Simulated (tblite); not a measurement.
# C4H8BGa (SMILES BC#[C][Ga]([CH3])[CH3]): GFN2-xTB

What is the electrostatic solvation energy at fixed shape (ddPCM, ε = 80.2) of C4H8BGa at GFN2-xTB? Input form: a Python script.

Program for the calculation: tblite 0.8.0.

3 further runs of the same task are left out: 3 set aside as unsound or not needed.

### 1 The molecule

The species is C4H8BGa (14 atoms), meant as a singlet with charge 0. As SMILES, `BC#[C][Ga]([CH3])[CH3]`. Geometry: a GFN2-xTB relaxation, a rough one for these elements and not checked as a minimum.

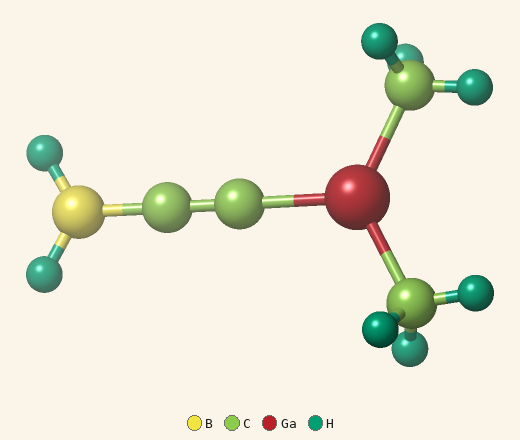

Viewed from a chosen angle; boron yellow, carbon green, gallium red, hydrogen teal.

### 2 A calculation of the kind “dissociation” at GFN2-xTB

start.xyz reads:

```xyz
14
start geometry
B      2.734850    -2.638630     0.521050
C      1.670040    -1.605250     0.315300
C      0.804040    -0.757480     0.148690
Ga    -0.620310     0.603320    -0.121020
C     -0.476050     1.752060    -1.796760
C     -2.063050     0.693700     1.313780
H      3.601380    -2.740410    -0.259550
H      2.689870    -3.337390     1.459670
H     -1.279340     2.492870    -1.837030
H      0.481130     2.280810    -1.823080
H     -0.532320     1.136710    -2.698770
H     -1.624600     0.916630     2.290370
H     -2.583810    -0.263500     1.402850
H     -2.801840     1.466560     1.084510
```

run.py reads:

```python
import json
import numpy as np
from tblite.interface import Calculator
from tblite.interface import symbols_to_numbers

symbols = list(map(str, np.loadtxt("start.xyz", skiprows=2, usecols=0, dtype=str, ndmin=1)))
numbers = np.array(symbols_to_numbers(symbols))
positions = np.loadtxt("start.xyz", skiprows=2, usecols=(1, 2, 3), ndmin=2) / 0.529177210903

def run(atoms, charge, uhf):
    calculator = Calculator("GFN2-xTB", numbers[atoms], positions[atoms], charge=charge, uhf=uhf)
    calculator.set("verbosity", 0)
    calculator.add("spin-polarization", 1.0)
    return calculator.singlepoint()

res = run(list(range(len(numbers))), 0, 0)
a, b = [0, 1, 2, 3, 4, 5, 6, 7, 8, 9, 11, 12, 13], [10]  # atoms on either side of the bond
channels = [[0, 1, 0, 1], [1, 0, -1, 0]]  # charge and unpaired electrons of a, then of b
print(f"whole molecule: E = {res.get('energy'):.8f} Eh")
print("fragment a:", " ".join(symbols[i] for i in a), "  fragment b:", " ".join(symbols[i] for i in b))
de = []
for qa, na, qb, nb in channels:
    ea, eb = run(a, qa, na).get("energy"), run(b, qb, nb).get("energy")
    de.append(float(ea + eb - res.get("energy")))
    print(f"a({qa:+d}, {na}) + b({qb:+d}, {nb}): E(a) = {ea:.6f}, E(b) = {eb:.6f} Eh, snapping energy {de[-1] * 627.5095:.3f} kcal/mol")
out = {k: np.asarray(res.get(k)).tolist() for k in ("energy", "gradient", "charges", "dipole", "orbital-energies", "orbital-occupations")}
out.update(symbols=symbols, positions=(positions * 0.529177210903).tolist(), snap=de)
json.dump(out, open("results.json", "w"))
```

On the command line:

```sh
$ python run.py
```

Log:

```text
whole molecule: E = -14.95272987 Eh
fragment a: B C C Ga C C H H H H H H H   fragment b: H
a(+0, 1) + b(+0, 1): E(a) = -14.360416, E(b) = -0.429295 Eh, snapping energy 102.296 kcal/mol
a(+1, 0) + b(-1, 0): E(a) = -13.886317, E(b) = -0.610747 Eh, snapping energy 285.935 kcal/mol
```

Wall time 0.41 s (1 thread of AMD EPYC (Zen 3), shared host); peak memory 0.069 GiB.

### 3 A calculation of the kind “dissociation” at GFN2-xTB (ddPCM ε = 80.2)

xtb_job.py reads:

```python
# GFN2-xTB bond snapping energies
import json
import numpy as np
from tblite.interface import Calculator

symbols = ["B", "C", "C", "Ga", "C", "C", "H", "H", "H", "H", "H", "H", "H", "H"]
numbers = np.array([5, 6, 6, 31, 6, 6, 1, 1, 1, 1, 1, 1, 1, 1])
positions = np.array([  # bohr
    [5.168117, -4.986288, 0.984642],
    [3.155918, -3.033483, 0.595831],
    [1.519415, -1.431430, 0.280983],
    [-1.172216, 1.140110, -0.228695],
    [-0.899604, 3.310914, -3.395384],
    [-3.898599, 1.310903, 2.482684],
    [6.805622, -5.178624, -0.490478],
    [5.083118, -6.306753, 2.758377],
    [-2.417602, 4.710842, -3.471484],
    [0.909204, 4.310106, -3.445122],
    [-1.005939, 2.148071, -5.099936],
    [-3.070049, 1.732180, 4.328172],
    [-4.882693, -0.497943, 2.651002],
    [-5.294710, 2.771397, 2.049427],
])

def run(atoms, charge, uhf):
    xtb = Calculator("GFN2-xTB", numbers[atoms], positions[atoms], charge=charge, uhf=uhf)
    xtb.set("verbosity", 0)
    xtb.add("spin-polarization", 1.0)
    xtb.add("ddX-solvation", 80.2, "pcm")
    return xtb.singlepoint()

sp = run(list(range(len(numbers))), 0, 0)
a, b = [0, 1, 2, 3, 4, 6, 7, 8, 9, 10], [5, 11, 12, 13]  # atoms on either side of the bond
channels = [[0, 1, 0, 1], [1, 0, -1, 0], [-1, 0, 1, 0]]  # charge and unpaired electrons of a, then of b
print(f"whole molecule: E = {sp.get('energy'):.8f} Eh")
print("fragment a:", " ".join(symbols[i] for i in a), "  fragment b:", " ".join(symbols[i] for i in b))
de = []
for qa, na, qb, nb in channels:
    ea, eb = run(a, qa, na).get("energy"), run(b, qb, nb).get("energy")
    de.append(float(ea + eb - sp.get("energy")))
    print(f"a({qa:+d}, {na}) + b({qb:+d}, {nb}): E(a) = {ea:.6f}, E(b) = {eb:.6f} Eh, snapping energy {de[-1] * 27.211386:.3f} eV")
out = {k: np.asarray(sp.get(k)).tolist() for k in ("energy", "gradient", "charges", "dipole", "orbital-energies", "orbital-occupations")}
out.update(symbols=symbols, positions=(positions * 0.529177210903).tolist(), snap=de)
json.dump(out, open("results.json", "w"))
```

On the command line:

```sh
$ python xtb_job.py
```

Log:

```text
whole molecule: E = -14.95403838 Eh
fragment a: B C C Ga C H H H H H   fragment b: C H H H
a(+0, 1) + b(+0, 1): E(a) = -11.257259, E(b) = -3.564351 Eh, snapping energy 3.604 eV
a(+1, 0) + b(-1, 0): E(a) = -10.922197, E(b) = -3.841256 Eh, snapping energy 5.186 eV
a(-1, 0) + b(+1, 0): E(a) = -11.544970, E(b) = -3.118426 Eh, snapping energy 7.909 eV
```

Run time: 11 s. Hardware: 1 thread of AMD EPYC (Zen 3), shared host; peak memory 0.069 GiB.

### 4 What came out

At GFN2-xTB:

| quantity | value |
| --- | --- |
| gas phase: total energy | -14.95273 Eh |
| gas phase: dipole moment | 1.89 D |
| gas phase: HOMO energy | -10.46 eV |
| gas phase: LUMO energy | -7.50 eV |
| gas phase: HOMO–LUMO gap | 2.96 eV |
| gas phase: largest force on an atom | 0.027 eV/Å |
| ddPCM, ε = 80.2: total energy | -14.95404 Eh |
| ddPCM, ε = 80.2: dipole moment | 2.37 D |
| ddPCM, ε = 80.2: HOMO energy | -10.47 eV |
| ddPCM, ε = 80.2: LUMO energy | -7.64 eV |
| ddPCM, ε = 80.2: HOMO–LUMO gap | 2.83 eV |
| ddPCM, ε = 80.2: largest force on an atom | 0.179 eV/Å |
| energy change from gas to solvent at fixed shape | -0.036 eV |

What this shows: The solvent model (ddPCM, ε = 80.2) lowers the energy by 0.04 eV (−3.4 kJ/mol) at the same shape. It holds the electrostatic part alone, without cavity or dispersion terms. Mulliken charges (gas phase) run from -0.16 on C6 to +0.24 on B1.
